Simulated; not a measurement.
**Run report: Zn12H, molecular dynamics (part 1 of 5)**

Zn12H (defect cell, 13 atoms in the cell), computed with DFT PBE, scalar-relativistic, plane waves, PAW, no spin polarisation.

It belongs to a series of runs on one base structure; here: dynamics from the last frame of the run before.

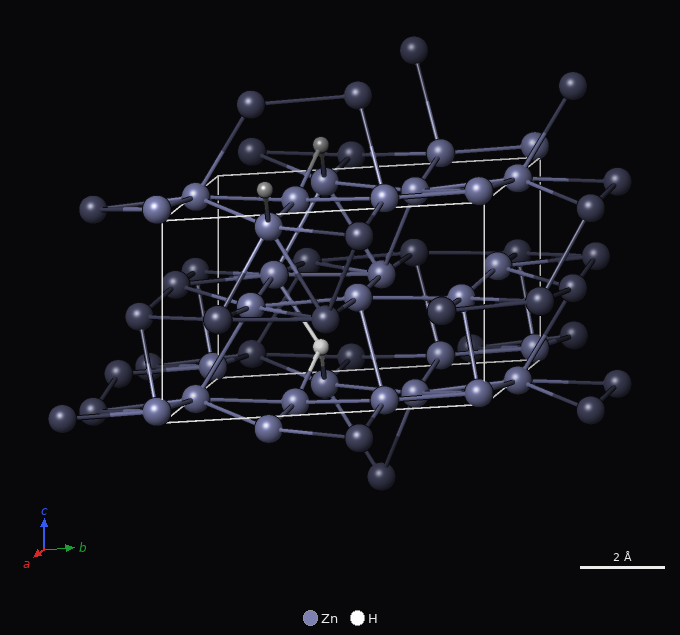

**Figure 1.** The input geometry (ball-and-stick view of the cell of the calculation, seen slightly off an axis; neighbours outside the cell are drawn fainter). An atom can appear more than once, as a periodic image.

Summary

```tsv
quantity	value
outcome	finished
mean temperature over the second half	914 K
trajectory	150 steps, 75 fs
ensemble	nvt_langevin
temperature in the input	1260.0 K
time step	0.5 fs
electrons treated	145
potential energy (free energy of the electrons) (last step)	−39841.5916 eV
Fermi energy (last step)	11.276 eV
largest force (length of the vector) (last step)	1.841 eV/Å
hardware	2 threads of Arm Neoverse V2, 24 GiB of memory available, shared host
wall time	26 min (CPU time 52 min)
peak memory	0.91 GiB
```

So short a trajectory is not equilibrated. The logged temperature at the start can lie below the typed one, since it is counted over all degrees of freedom.

Input
```yaml
crystal:
  lattice:
    - [5.32, 0.0, 0.0]
    - [-3.99, 6.910883, 0.0]
    - [0.0, 0.0, 4.93696]
  atoms:
    - { symbol: Zn, position: [-0.02702097, -0.02182672, 0.05111017] }
    - { symbol: Zn, position: [0.15396033, 0.19948492, 0.52616506] }
    - { symbol: Zn, position: [0.01139416, 0.33247999, -0.05796989] }
    - { symbol: Zn, position: [0.15125541, 0.53296388, 0.49681847] }
    - { symbol: Zn, position: [-0.03813322, 0.6834569, 0.04009666] }
    - { symbol: Zn, position: [0.19191529, 0.90092982, 0.5120248] }
    - { symbol: Zn, position: [0.52077648, 0.02081014, 0.00974487] }
    - { symbol: Zn, position: [0.66441278, 0.21683731, 0.48008231] }
    - { symbol: Zn, position: [0.54115187, 0.33361276, -0.03148374] }
    - { symbol: Zn, position: [0.66838041, 0.5499151, 0.49555127] }
    - { symbol: Zn, position: [0.45492108, 0.69065332, -0.03800899] }
    - { symbol: Zn, position: [0.68154568, 0.87376666, 0.46566792] }
    - { symbol: H, position: [0.32483514, 0.37510686, 0.19109741] }
basis:
  ecutwfc: 420.0
kpoints:
  mp_grid: { grid: [4, 3, 3] }
hamiltonian:
  xc: pbe
scf:
  occupations: { method: fermi_dirac, width: 0.15 }
  lower_state_search: "off"
md:
  timestep: 0.5
  n_steps: 150
  ensemble: nvt_langevin
  temperature: 1260.0
  initial_velocities: maxwell_boltzmann
  seed: 13353
  friction: 0.005
```

Command:
```bash
dft run input.yaml --threads 2 --pin off --max-ram 5120MiB --backend cpu --events-out ev --progress --plain --runs-dir out
```

Output
```
Warning: md: disabling space-group detection — thermal motion breaks the input geometry's symmetry, so no spatial operation reduces the k-mesh or symmetrises the density; time reversal is kept, so that k and −k are solved as one point where they differ and the mesh holds both, and exact exchange and, on two spinor components, a DFT+U term hold to it where the run has them: on two components no moment then forms, and a state that bears one, which a typed moment (crystal.atoms[].spin; refused beside efield: under a hybrid functional) reaches, can lie lower, under hf by electronvolts; crystal.symmetry.detect: false (a key that needs symmetry detection or time reversal refuses this as the deck is read) with time_reversal: false beside it drops time reversal too
band count auto-derived: 89 (N_el = 145.0; filled up to band 73; 87 by the electrons, moments and atoms)
Engine: dft, aarch64-unknown-linux-gnu
Pseudopotentials: kind: paw
Pseudopotential: Zn, paw, valence charge 12, recommended cutoff 420 eV (normal), Zn.paw
Pseudopotential: H, paw, valence charge 1, recommended cutoff 420 eV (normal), H.paw
Functional definition: PBE
  parameter kappa = 0.804
  parameter beta = 0.06672455060314922
  exchange = pbe_x(kappa = kappa, mu = beta*pi^2/3)
  correlation = pbe_c(beta = beta)
Crystal: 13 atoms, lattice volume = 181.512 Å³
Basis set: ecut = 420 eV, 3531 PW (Γ), exchange–correlation on 72×108×72 points (8 copies of the dense FFT grid, shifted against one another)
Bands: 89, of which v1, the nominal top of the filled ones, is band 73 counted from 1 (72 counted from 0)
Symmetry: 1 space group operations
k-points: 19 of 36 (time reversal used)
Non-local potential: Zn, projectors of the file, l = 0: 2, l = 1: 2, l = 2: 3, l = 3: 1
Non-local potential: H, projectors of the file, l = 0: 2, l = 1: 1
PAW form: soft (Blöchl's): semilocal exchange-correlation on the pseudo side does not see the compensation charge
PAW one-centre angular grid: Zn, 590 points (default); XC on 64 Gauss nodes
PAW one-centre angular grid: H, 110 points (default); XC on 64 Gauss nodes
Initial density: superposition of atomic densities (neutral atoms: chi_scale 0, normalization atom), corrected by the library's trained network
Initial wavefunctions: pseudopotential atomic-orbital guess
Functional: x = pbe(κ = 0.804, μ = 0.2195149727645171), c = pbe(β = 0.06672455060314922)
SCF iter   1: F=—  HF=-39842.557863 eV  |F-HF|=—  |Δ(HF+E_count)|=         —  Δρ=1.96e-3  dr2=1.30e-2  ethr=1.77e-3  ⟨swp⟩=9.1  Hψ=7865  notcnv=0  defer=24
preconditioner: auto → Kerker (q_TF=auto, 2.628 Å⁻¹)  [metal: Δε(μ)=0.152 eV  Ē_g=11.069 eV  σ=0.150 eV  W_gap=0.25  n_scr=46 (ndim 8)  ℏωp=33.2 eV  f_vac=0.000  D(μ)=3.13/eV (n_scr^D=18)]
SCF iter   2: F=—  HF=-39842.557807 eV  |F-HF|=—  |Δ(HF+E_count)|=   5.62e-5  Δρ=1.24e-3  dr2=6.21e-3  ethr=8.94e-6  ⟨swp⟩=1.9  Hψ=2622  notcnv=0  defer=24
SCF iter   3: F=—  HF=-39842.557515 eV  |F-HF|=—  |Δ(HF+E_count)|=   2.92e-4  Δρ=1.17e-3  dr2=2.09e-3  ethr=4.28e-6  ⟨swp⟩=2.0  Hψ=3001  notcnv=0  defer=24
SCF iter   4: F=—  HF=-39842.556481 eV  |F-HF|=—  |Δ(HF+E_count)|=   1.03e-3  Δρ=2.30e-4  dr2=9.37e-5  ethr=1.44e-6  ⟨swp⟩=2.0  Hψ=2997  notcnv=0  defer=24
SCF iter   5: F=—  HF=-39842.556503 eV  |F-HF|=—  |Δ(HF+E_count)|=   2.17e-5  Δρ=1.09e-4  dr2=1.99e-5  ethr=6.46e-8  ⟨swp⟩=2.0  Hψ=3026  notcnv=0  defer=24
SCF iter   6: F=—  HF=-39842.556495 eV  |F-HF|=—  |Δ(HF+E_count)|=   7.50e-6  Δρ=5.93e-5  dr2=5.09e-6  ethr=1.37e-8  ⟨swp⟩=2.0  Hψ=3018  notcnv=0  defer=24
SCF iter   7: F=—  HF=-39842.556543 eV  |F-HF|=—  |Δ(HF+E_count)|=   4.80e-5  Δρ=2.09e-5  dr2=1.18e-6  ethr=3.51e-9  ⟨swp⟩=2.0  Hψ=2942  notcnv=0  defer=24
SCF iter   8: F=—  HF=-39842.556543 eV  |F-HF|=—  |Δ(HF+E_count)|=   7.76e-8  Δρ=6.75e-6  dr2=8.27e-8  ethr=8.16e-10  ⟨swp⟩=2.4  Hψ=3055  notcnv=0  defer=24
SCF iter   9: F=—  HF=-39842.556543 eV  |F-HF|=—  |Δ(HF+E_count)|=   4.86e-9  Δρ=6.03e-6  dr2=4.34e-8  ethr=5.70e-11  ⟨swp⟩=2.0  Hψ=3030  notcnv=0  defer=24
SCF iter  10: F=-39842.556543 eV  HF=-39842.556543 eV  |F-HF|=6.84e-10  |Δ(HF+E_count)|=   2.57e-8  Δρ=1.19e-6  dr2=2.32e-9  ethr=8.97e-12  ⟨swp⟩=3.0  Hψ=7514  notcnv=0
SCF 1 converged in 10 iterations: F = -39842.556543 eV  dr2 = 2.32e-9
  greatest PAW one-centre occupation: 0.983 electrons in one spin orbital (limit 2), on the Zn atom at site 10 (counted from 0), in its partial waves of l = 2
md step     0: t =     0.00 fs  T =  1163.1 K  F+E_penalty+E_count = -39842.55654339 eV  E_kin = 1.954411 eV  (10 SCF iters)
Initial density: handed on by an earlier stage of this run
Initial wavefunctions: those handed on with the density
iter 1 solved again at ethr=3.89e-7 eV; its pass at ethr=3.10e-3 eV (dr2=5.65e-4 eV) is discarded
SCF iter   1: F=—  HF=-39842.555830 eV  |F-HF|=—  |Δ(HF+E_count)|=         —  Δρ=4.81e-4  dr2=3.34e-4  ethr=3.89e-7  ⟨swp⟩=2.0  Hψ=7378  notcnv=0
preconditioner: auto → Kerker (q_TF=auto, 2.628 Å⁻¹)  [metal: Δε(μ)=0.160 eV  Ē_g=11.067 eV  σ=0.150 eV  W_gap=0.26  n_scr=46 (ndim 8)  ℏωp=33.2 eV  f_vac=0.000  D(μ)=3.14/eV (n_scr^D=18)]
SCF iter   2: F=—  HF=-39842.555778 eV  |F-HF|=—  |Δ(HF+E_count)|=   5.18e-5  Δρ=2.87e-4  dr2=1.33e-4  ethr=2.30e-7  ⟨swp⟩=1.0  Hψ=1691  notcnv=0
SCF iter   3: F=—  HF=-39842.555761 eV  |F-HF|=—  |Δ(HF+E_count)|=   1.73e-5  Δρ=1.70e-4  dr2=3.02e-5  ethr=9.18e-8  ⟨swp⟩=2.0  Hψ=3077  notcnv=0
SCF iter   4: F=—  HF=-39842.555748 eV  |F-HF|=—  |Δ(HF+E_count)|=   1.34e-5  Δρ=3.26e-5  dr2=1.71e-6  ethr=2.08e-8  ⟨swp⟩=2.0  Hψ=3063  notcnv=0
SCF iter   5: F=—  HF=-39842.555797 eV  |F-HF|=—  |Δ(HF+E_count)|=   4.93e-5  Δρ=1.27e-5  dr2=2.17e-7  ethr=1.18e-9  ⟨swp⟩=2.0  Hψ=3076  notcnv=0
SCF iter   6: F=—  HF=-39842.555797 eV  |F-HF|=—  |Δ(HF+E_count)|=   6.31e-8  Δρ=5.91e-6  dr2=3.91e-8  ethr=1.49e-10  ⟨swp⟩=2.0  Hψ=3069  notcnv=0
SCF iter   7: F=-39842.555797 eV  HF=-39842.555797 eV  |F-HF|=6.77e-9  |Δ(HF+E_count)|=   1.66e-8  Δρ=2.68e-6  dr2=1.02e-8  ethr=8.97e-12  ⟨swp⟩=5.0  Hψ=7103  notcnv=0
SCF 2 converged in 7 iterations: F = -39842.555797 eV  dr2 = 1.02e-8
md step     1: t =     0.50 fs  T =  1182.6 K  F+E_penalty+E_count = -39842.55579704 eV  E_kin = 1.987242 eV  (7 SCF iters)
[... from here on the SCF iterations and repeated set-up lines of each step are left out, up to the last step ...]
md step     2: t =     1.00 fs  T =  1115.1 K  F+E_penalty+E_count = -39842.55456945 eV  E_kin = 1.873734 eV  (7 SCF iters)
md step     3: t =     1.50 fs  T =  1111.7 K  F+E_penalty+E_count = -39842.55238977 eV  E_kin = 1.868005 eV  (7 SCF iters)
md step     4: t =     2.00 fs  T =  1123.4 K  F+E_penalty+E_count = -39842.54931392 eV  E_kin = 1.887807 eV  (7 SCF iters)
md step     5: t =     2.50 fs  T =  1098.0 K  F+E_penalty+E_count = -39842.54585518 eV  E_kin = 1.845082 eV  (4 SCF iters)
md step     6: t =     3.00 fs  T =  1089.2 K  F+E_penalty+E_count = -39842.54247111 eV  E_kin = 1.830333 eV  (4 SCF iters)
md step     7: t =     3.50 fs  T =  1115.8 K  F+E_penalty+E_count = -39842.53939730 eV  E_kin = 1.874956 eV  (4 SCF iters)
md step     8: t =     4.00 fs  T =  1077.2 K  F+E_penalty+E_count = -39842.53628015 eV  E_kin = 1.810074 eV  (4 SCF iters)
md step     9: t =     4.50 fs  T =  1053.0 K  F+E_penalty+E_count = -39842.53322065 eV  E_kin = 1.769465 eV  (4 SCF iters)
md step    10: t =     5.00 fs  T =  1068.1 K  F+E_penalty+E_count = -39842.52990561 eV  E_kin = 1.794895 eV  (7 SCF iters)
md step    11: t =     5.50 fs  T =  1074.0 K  F+E_penalty+E_count = -39842.52583814 eV  E_kin = 1.804704 eV  (4 SCF iters)
md step    12: t =     6.00 fs  T =  1009.9 K  F+E_penalty+E_count = -39842.52124577 eV  E_kin = 1.697014 eV  (3 SCF iters)
md step    13: t =     6.50 fs  T =  1001.2 K  F+E_penalty+E_count = -39842.51646966 eV  E_kin = 1.682383 eV  (4 SCF iters)
md step    14: t =     7.00 fs  T =   981.4 K  F+E_penalty+E_count = -39842.51163401 eV  E_kin = 1.649158 eV  (4 SCF iters)
md step    15: t =     7.50 fs  T =   961.9 K  F+E_penalty+E_count = -39842.50675841 eV  E_kin = 1.616348 eV  (5 SCF iters)
md step    16: t =     8.00 fs  T =   956.7 K  F+E_penalty+E_count = -39842.50205229 eV  E_kin = 1.607654 eV  (4 SCF iters)
md step    17: t =     8.50 fs  T =   968.3 K  F+E_penalty+E_count = -39842.49760153 eV  E_kin = 1.627029 eV  (4 SCF iters)
md step    18: t =     9.00 fs  T =   980.1 K  F+E_penalty+E_count = -39842.49352943 eV  E_kin = 1.646917 eV  (4 SCF iters)
md step    19: t =     9.50 fs  T =   978.6 K  F+E_penalty+E_count = -39842.48957124 eV  E_kin = 1.644343 eV  (4 SCF iters)
md step    20: t =    10.00 fs  T =  1006.6 K  F+E_penalty+E_count = -39842.48570848 eV  E_kin = 1.691431 eV  (7 SCF iters)
md step    21: t =    10.50 fs  T =  1037.3 K  F+E_penalty+E_count = -39842.48189314 eV  E_kin = 1.742991 eV  (4 SCF iters)
md step    22: t =    11.00 fs  T =  1007.2 K  F+E_penalty+E_count = -39842.47786342 eV  E_kin = 1.692553 eV  (4 SCF iters)
md step    23: t =    11.50 fs  T =  1008.2 K  F+E_penalty+E_count = -39842.47360292 eV  E_kin = 1.694131 eV  (4 SCF iters)
md step    24: t =    12.00 fs  T =   993.9 K  F+E_penalty+E_count = -39842.46911910 eV  E_kin = 1.670161 eV  (3 SCF iters)
md step    25: t =    12.50 fs  T =   968.4 K  F+E_penalty+E_count = -39842.46511392 eV  E_kin = 1.627278 eV  (4 SCF iters)
md step    26: t =    13.00 fs  T =  1007.3 K  F+E_penalty+E_count = -39842.46121965 eV  E_kin = 1.692586 eV  (5 SCF iters)
md step    27: t =    13.50 fs  T =  1000.1 K  F+E_penalty+E_count = -39842.45604678 eV  E_kin = 1.680517 eV  (4 SCF iters)
md step    28: t =    14.00 fs  T =   993.9 K  F+E_penalty+E_count = -39842.44971353 eV  E_kin = 1.670120 eV  (4 SCF iters)
md step    29: t =    14.50 fs  T =   993.3 K  F+E_penalty+E_count = -39842.44308119 eV  E_kin = 1.669113 eV  (4 SCF iters)
md step    30: t =    15.00 fs  T =   963.0 K  F+E_penalty+E_count = -39842.43618080 eV  E_kin = 1.618254 eV  (7 SCF iters)
md step    31: t =    15.50 fs  T =   933.9 K  F+E_penalty+E_count = -39842.42909887 eV  E_kin = 1.569368 eV  (4 SCF iters)
md step    32: t =    16.00 fs  T =   972.5 K  F+E_penalty+E_count = -39842.42183077 eV  E_kin = 1.634094 eV  (4 SCF iters)
md step    33: t =    16.50 fs  T =   994.4 K  F+E_penalty+E_count = -39842.41432489 eV  E_kin = 1.670916 eV  (3 SCF iters)
md step    34: t =    17.00 fs  T =  1006.6 K  F+E_penalty+E_count = -39842.40645276 eV  E_kin = 1.691475 eV  (4 SCF iters)
md step    35: t =    17.50 fs  T =   985.5 K  F+E_penalty+E_count = -39842.39866672 eV  E_kin = 1.656052 eV  (4 SCF iters)
md step    36: t =    18.00 fs  T =   969.7 K  F+E_penalty+E_count = -39842.39139601 eV  E_kin = 1.629452 eV  (3 SCF iters)
md step    37: t =    18.50 fs  T =  1012.3 K  F+E_penalty+E_count = -39842.38410637 eV  E_kin = 1.701131 eV  (4 SCF iters)
md step    38: t =    19.00 fs  T =  1024.7 K  F+E_penalty+E_count = -39842.37690030 eV  E_kin = 1.721945 eV  (4 SCF iters)
md step    39: t =    19.50 fs  T =  1027.1 K  F+E_penalty+E_count = -39842.36991311 eV  E_kin = 1.725905 eV  (4 SCF iters)
md step    40: t =    20.00 fs  T =  1051.8 K  F+E_penalty+E_count = -39842.36316984 eV  E_kin = 1.767463 eV  (7 SCF iters)
md step    41: t =    20.50 fs  T =  1040.3 K  F+E_penalty+E_count = -39842.35599627 eV  E_kin = 1.748094 eV  (4 SCF iters)
md step    42: t =    21.00 fs  T =  1015.7 K  F+E_penalty+E_count = -39842.34761315 eV  E_kin = 1.706816 eV  (4 SCF iters)
md step    43: t =    21.50 fs  T =   999.5 K  F+E_penalty+E_count = -39842.33917736 eV  E_kin = 1.679523 eV  (4 SCF iters)
md step    44: t =    22.00 fs  T =   981.5 K  F+E_penalty+E_count = -39842.33114115 eV  E_kin = 1.649339 eV  (4 SCF iters)
md step    45: t =    22.50 fs  T =   906.2 K  F+E_penalty+E_count = -39842.32355686 eV  E_kin = 1.522730 eV  (4 SCF iters)
md step    46: t =    23.00 fs  T =   873.2 K  F+E_penalty+E_count = -39842.31649468 eV  E_kin = 1.467389 eV  (4 SCF iters)
md step    47: t =    23.50 fs  T =   901.2 K  F+E_penalty+E_count = -39842.30958268 eV  E_kin = 1.514327 eV  (4 SCF iters)
md step    48: t =    24.00 fs  T =   889.2 K  F+E_penalty+E_count = -39842.30317049 eV  E_kin = 1.494130 eV  (5 SCF iters)
md step    49: t =    24.50 fs  T =   883.0 K  F+E_penalty+E_count = -39842.29745060 eV  E_kin = 1.483716 eV  (4 SCF iters)
md step    50: t =    25.00 fs  T =   849.6 K  F+E_penalty+E_count = -39842.29205913 eV  E_kin = 1.427611 eV  (7 SCF iters)
md step    51: t =    25.50 fs  T =   834.8 K  F+E_penalty+E_count = -39842.28610936 eV  E_kin = 1.402846 eV  (4 SCF iters)
md step    52: t =    26.00 fs  T =   855.8 K  F+E_penalty+E_count = -39842.27884470 eV  E_kin = 1.438043 eV  (4 SCF iters)
md step    53: t =    26.50 fs  T =   831.3 K  F+E_penalty+E_count = -39842.27090850 eV  E_kin = 1.396933 eV  (4 SCF iters)
md step    54: t =    27.00 fs  T =   834.3 K  F+E_penalty+E_count = -39842.26288366 eV  E_kin = 1.401954 eV  (4 SCF iters)
md step    55: t =    27.50 fs  T =   834.1 K  F+E_penalty+E_count = -39842.25460022 eV  E_kin = 1.401602 eV  (4 SCF iters)
md step    56: t =    28.00 fs  T =   849.8 K  F+E_penalty+E_count = -39842.24600401 eV  E_kin = 1.427916 eV  (4 SCF iters)
md step    57: t =    28.50 fs  T =   855.2 K  F+E_penalty+E_count = -39842.23672034 eV  E_kin = 1.436986 eV  (4 SCF iters)
md step    58: t =    29.00 fs  T =   874.3 K  F+E_penalty+E_count = -39842.22681398 eV  E_kin = 1.469110 eV  (4 SCF iters)
md step    59: t =    29.50 fs  T =   884.0 K  F+E_penalty+E_count = -39842.21643529 eV  E_kin = 1.485462 eV  (5 SCF iters)
md step    60: t =    30.00 fs  T =   910.1 K  F+E_penalty+E_count = -39842.20548486 eV  E_kin = 1.529345 eV  (7 SCF iters)
md step    61: t =    30.50 fs  T =   892.5 K  F+E_penalty+E_count = -39842.19420630 eV  E_kin = 1.499727 eV  (4 SCF iters)
md step    62: t =    31.00 fs  T =   870.9 K  F+E_penalty+E_count = -39842.18295300 eV  E_kin = 1.463364 eV  (4 SCF iters)
md step    63: t =    31.50 fs  T =   878.5 K  F+E_penalty+E_count = -39842.17184273 eV  E_kin = 1.476164 eV  (4 SCF iters)
md step    64: t =    32.00 fs  T =   844.3 K  F+E_penalty+E_count = -39842.16100065 eV  E_kin = 1.418744 eV  (4 SCF iters)
md step    65: t =    32.50 fs  T =   886.1 K  F+E_penalty+E_count = -39842.14997560 eV  E_kin = 1.488927 eV  (4 SCF iters)
md step    66: t =    33.00 fs  T =   847.0 K  F+E_penalty+E_count = -39842.13817138 eV  E_kin = 1.423246 eV  (4 SCF iters)
md step    67: t =    33.50 fs  T =   832.7 K  F+E_penalty+E_count = -39842.12591418 eV  E_kin = 1.399247 eV  (4 SCF iters)
md step    68: t =    34.00 fs  T =   844.4 K  F+E_penalty+E_count = -39842.11343577 eV  E_kin = 1.418862 eV  (4 SCF iters)
md step    69: t =    34.50 fs  T =   860.1 K  F+E_penalty+E_count = -39842.10042796 eV  E_kin = 1.445262 eV  (4 SCF iters)
md step    70: t =    35.00 fs  T =   875.2 K  F+E_penalty+E_count = -39842.08701776 eV  E_kin = 1.470622 eV  (7 SCF iters)
md step    71: t =    35.50 fs  T =   840.0 K  F+E_penalty+E_count = -39842.07352058 eV  E_kin = 1.411561 eV  (4 SCF iters)
md step    72: t =    36.00 fs  T =   850.5 K  F+E_penalty+E_count = -39842.05947712 eV  E_kin = 1.429231 eV  (4 SCF iters)
md step    73: t =    36.50 fs  T =   859.3 K  F+E_penalty+E_count = -39842.04432952 eV  E_kin = 1.444030 eV  (4 SCF iters)
md step    74: t =    37.00 fs  T =   882.5 K  F+E_penalty+E_count = -39842.02806316 eV  E_kin = 1.482857 eV  (5 SCF iters)
```
